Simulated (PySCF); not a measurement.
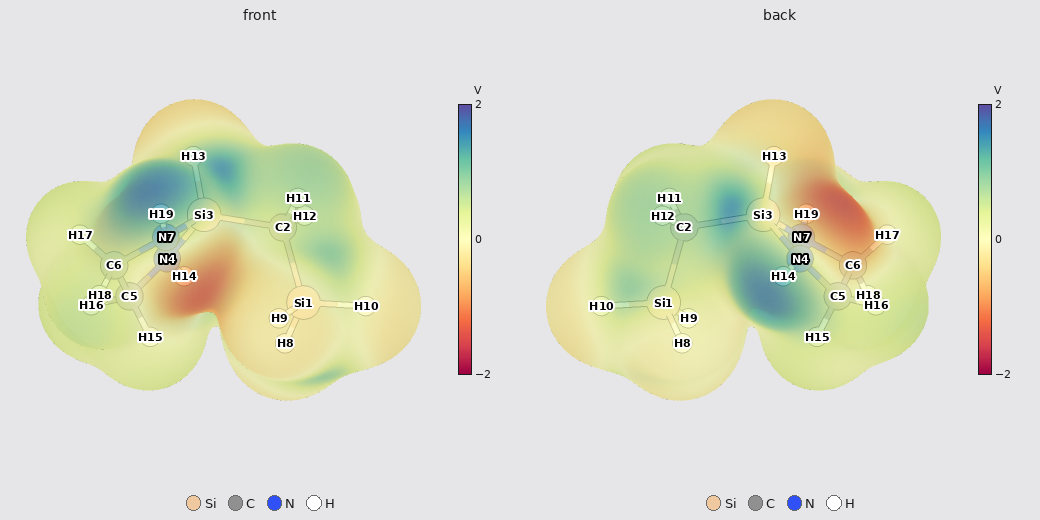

*C$_{3}$H$_{12}$N$_{2}$Si$_{2}$ (SMILES [SiH3]C[SiH]1NCCN1). The electrostatic potential painted on the density surface at 0.002 e/bohr³, seen from the front and from behind; the colour scale runs from red (negative) to blue (positive).*

Geometry: GFN2-xTB.

Level of theory: CAM-B3LYP/def2-SVPD, SCF density, gas phase in PySCF 2.14.0.

The calculation's input:

```
{"job": {"kind": "uv", "xc": "CAM-B3LYP", "basis": "def2-SVPD", "nstates": 8, "ntriplets": 3}, "charge": 0, "multiplicity": 1}
Si     2.521418     0.119585     0.390621
C      1.628186    -1.022631    -0.830097
Si    -0.257648    -0.845491    -0.895575
N     -1.159807    -0.938555     0.568178
C     -1.678441     0.355844     0.951946
C     -1.840471     1.144269    -0.344366
N     -0.694965     0.800848    -1.156771
H      2.029944    -0.101067     1.757075
H      2.342612     1.526767     0.029609
H      3.958135    -0.191571     0.374974
H      2.025852    -0.860780    -1.830196
H      1.849239    -2.061013    -0.587850
H     -0.852124    -1.841615    -1.808006
H     -0.907040    -1.519752     1.348917
H     -0.986499     0.886667     1.620463
H     -2.639695     0.246368     1.465435
H     -2.783734     0.858677    -0.830531
H     -1.862238     2.220939    -0.150176
H     -0.702529     1.231762    -2.065948
```

Run with:

```sh
OMP_NUM_THREADS=1 python probes_run.py task.json out
```

Describe the electrostatic potential map.

The most negative region (about −1.3 V) lies over N4, the most positive (about +1.5 V) over Si3, H14 and H19. N4 is a likely acceptor of a hydrogen bond.

Time and hardware: the TDDFT CAM-B3LYP/def2-SVPD run behind this (19 atoms in its input) took 2.2 min of wall time on one thread of Arm Neoverse N1, with a peak memory of 1.1 GiB. The host was shared with other jobs, which can slow a run.
